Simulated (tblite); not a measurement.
**Frequency calculation, with input and output: B2NH7**

System: B2NH7.
Method: GFN2-xTB, R-SCC (tblite 0.8.0).

The geometry was optimised with GFN2-xTB.

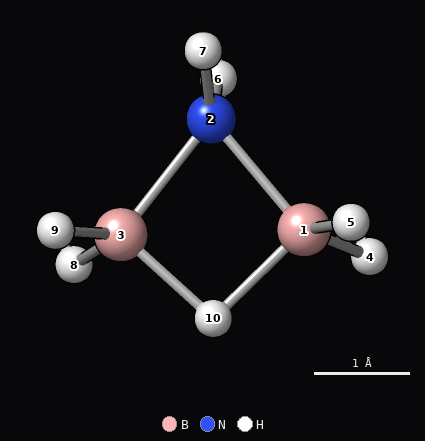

*The structure as given in the input (ball-and-stick view, seen at a tilt; atoms are numbered from 1 in the order of the input).*

Bond lengths as drawn: B–H 1.18 to 1.34 Å, B–N 1.55 Å and H–N 1.01 Å.

Input file (xtb_job.py):
```python
"""GFN2-xTB harmonic vibrations"""
import json
import numpy as np
from tblite.interface import Calculator
from tblite.interface import symbols_to_numbers
from ase.data import atomic_masses

symbols = list(map(str, np.loadtxt("start.xyz", skiprows=2, usecols=0, dtype=str, ndmin=1)))
numbers = np.array(symbols_to_numbers(symbols))
positions = np.loadtxt("start.xyz", skiprows=2, usecols=(1, 2, 3), ndmin=2) / 0.529177210903

calculator = Calculator("GFN2-xTB", numbers, positions, charge=0, uhf=0)
calculator.set("verbosity", 0)
calculator.set("accuracy", 0.01)
sp = calculator.singlepoint()
h = 0.005  # bohr
n = positions.size
H, D = np.zeros((n, n)), np.zeros((n, 3))
for a in range(n):
    g, d = [], []
    for sign in (1, -1):
        x = positions.ravel().copy()
        x[a] += sign * h
        calculator.update(x.reshape(-1, 3))
        y = calculator.singlepoint()
        g.append(y.get('gradient').ravel())
        d.append(y.get('dipole'))
    H[a], D[a] = (g[0] - g[1]) / (2 * h), (d[0] - d[1]) / (2 * h)
mass = np.repeat(atomic_masses[numbers], 3)
H = (H + H.T) / 2 / np.sqrt(np.outer(mass, mass))
# project out translations and rotations
com = positions - atomic_masses[numbers] @ positions / atomic_masses[numbers].sum()
T = [np.tile(v, len(numbers)) for v in np.eye(3)] + [np.cross(com, v).ravel() for v in np.eye(3)]
U, sv, _ = np.linalg.svd((np.array(T) * np.sqrt(mass)).T)
Q = U[:, (sv > 1e-3 * sv.max()).sum():]
w, V = np.linalg.eigh(Q.T @ H @ Q)
freq = np.sign(w) * np.sqrt(np.abs(w)) * 5140.487
inten = (((Q @ V).T / np.sqrt(mass)) @ D) ** 2
inten = inten.sum(axis=1) * 974.88
print(f"E = {sp.get('energy'):.8f} Eh, max gradient {np.abs(sp.get('gradient')).max():.2e} Eh/bohr")
print("mode   frequency/cm^-1   IR/(km/mol)")
for i, (v, s) in enumerate(zip(freq, inten), 1):
    print(f"{i:4d} {v:14.2f} {s:14.3f}")
zpe = freq[freq > 0].sum() / 2 / 219474.63
print(f"imaginary modes: {(freq < -10).sum()}, zero-point energy {zpe:.6f} Eh = {zpe * 27.211386:.4f} eV")
out = {k: np.asarray(sp.get(k)).tolist() for k in ("energy", "gradient", "charges", "dipole", "orbital-energies", "orbital-occupations")}
out.update(symbols=symbols, positions=(positions * 0.529177210903).tolist(), frequencies=freq.tolist(), intensities=inten.tolist(), zpe=zpe)
json.dump(out, open("results.json", "w"))
```

File start.xyz:
```
10

B     -0.202525     0.085226    -1.002205
N     -0.262849     0.723192     0.409742
B      0.407108    -0.648146     0.683474
H     -1.262616    -0.204491    -1.427861
H      0.555163     0.625608    -1.725278
H     -1.181035     0.868039     0.804223
H      0.304115     1.544839     0.561787
H     -0.278494    -1.388177     1.292759
H      1.539722    -0.558900     0.996791
H      0.381422    -1.047179    -0.593432
```

Hardware: 1 thread of Intel Xeon @ 2.70GHz, 189 GiB of memory available, shared host.

Run as:
```bash
python xtb_job.py
```

Output:
```
E = -8.98803383 Eh, max gradient 2.92e-05 Eh/bohr
mode   frequency/cm^-1   IR/(km/mol)
   1         326.77         32.639
   2         550.09          1.825
   3         623.56         55.790
   4         728.19          2.685
   5         744.06          0.000
   6         834.34          0.000
   7         901.08         14.793
   8         906.81          0.335
   9         993.28        196.694
  10        1004.56         78.213
  11        1008.21          0.033
  12        1019.76        209.940
  13        1196.33         16.478
  14        1199.44        163.273
  15        1200.60          0.264
  16        1477.14        102.330
  17        1513.61         22.690
  18        1657.98         74.017
  19        2558.72        271.771
  20        2561.24         12.918
  21        2575.40          0.005
  22        2585.87        405.447
  23        3457.07          0.289
  24        3463.43          0.590
imaginary modes: 0, zero-point energy 0.079935 Eh = 2.1751 eV
```

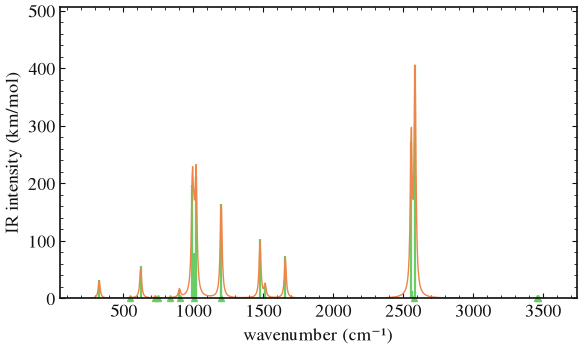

*Harmonic infrared spectrum, unscaled: sticks (degenerate modes added up, dark ones marked on the axis) with a Lorentzian envelope of 16 cm⁻¹ full width, scaled to the tallest stick.*

24 modes from 327 to 3463 cm⁻¹, none imaginary. The strongest line is at 2586 cm⁻¹ (405 km/mol).

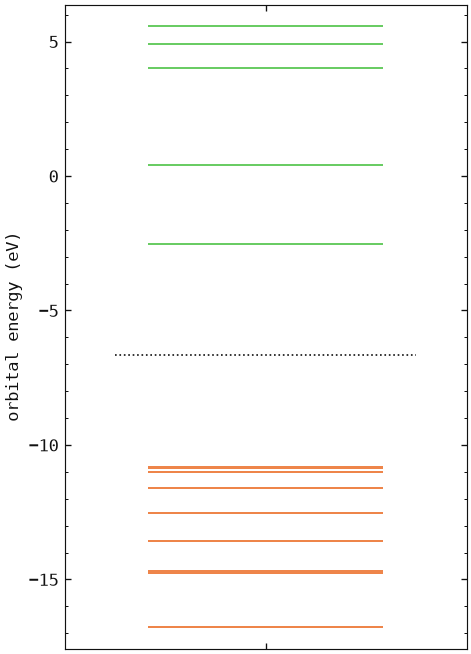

*Orbital energies near the frontier; the dotted line parts filled from empty levels, and levels within 0.02 eV of each other stand side by side.*

Highest filled −10.81 eV, lowest empty −2.52 eV, 8.29 eV apart.

Key numbers:

- outcome: converged
- total energy: −8.988034 hartree
- basis functions: 19
- largest force: 0.002 eV/Å
- HOMO: −10.81 eV
- LUMO: −2.52 eV
- zero-point energy: 0.079935 hartree
- dipole moment: 2.75 D
- wavenumbers, lowest and highest: 327 and 3463 cm⁻¹
- peak memory: 0.067 GiB

Timing: the tblite run behind this (10 atoms in its input) took 0.33 s of wall time on one thread of Intel Xeon at 2.7 GHz. The machine was shared, so the time is rough.
